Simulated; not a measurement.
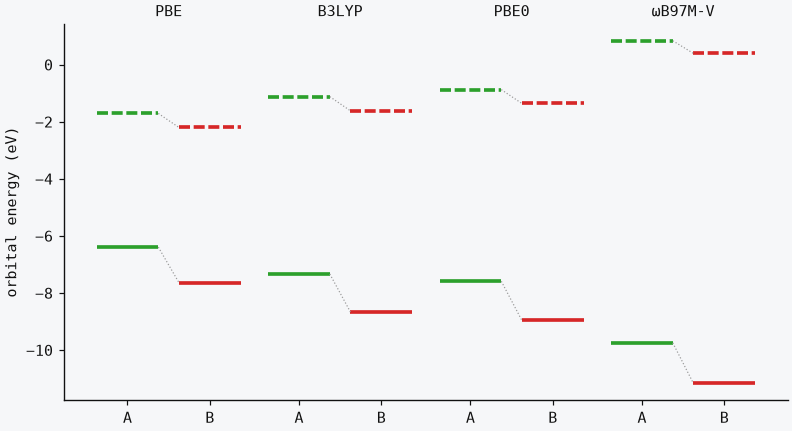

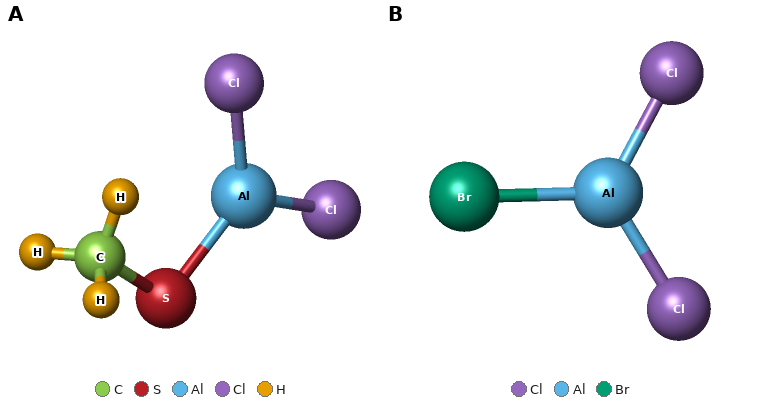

One change: A, CH₃AlCl₂S (SMILES C[S][Al]([Cl])[Cl]), becomes B, AlBrCl₂ (SMILES [Cl][Al]([Cl])[Br]). CH₃S (bound through S) on Al is replaced by Br. HOMO (solid) and LUMO (dashed) computed in def2-TZVPP at PBE0-D4/def2-TZVP geometries, both minima by their frequencies, gas phase. Empty levels above zero depend strongly on the basis.

**What does the change do to HOMO and LUMO?**

PBE: the HOMO falls by 1.24 eV, the LUMO falls by 0.49 eV, and the separation goes from 4.68 to 5.44 eV. B3LYP: the HOMO falls by 1.33 eV, the LUMO falls by 0.50 eV, and the separation goes from 6.21 to 7.05 eV. PBE0: the HOMO falls by 1.37 eV, the LUMO falls by 0.49 eV, and the separation goes from 6.72 to 7.60 eV. ωB97M-V: the HOMO falls by 1.42 eV, the LUMO falls by 0.44 eV, and the separation goes from 10.59 to 11.56 eV.

**Do the functionals agree on the effect?**

They agree on the direction for both levels; the HOMO shift lies between −1.42 and −1.24 eV and the LUMO shift between −0.50 and −0.44 eV, while the separations themselves differ by up to 6.1 eV between functionals.

Caveats: one conformer of each flexible molecule.
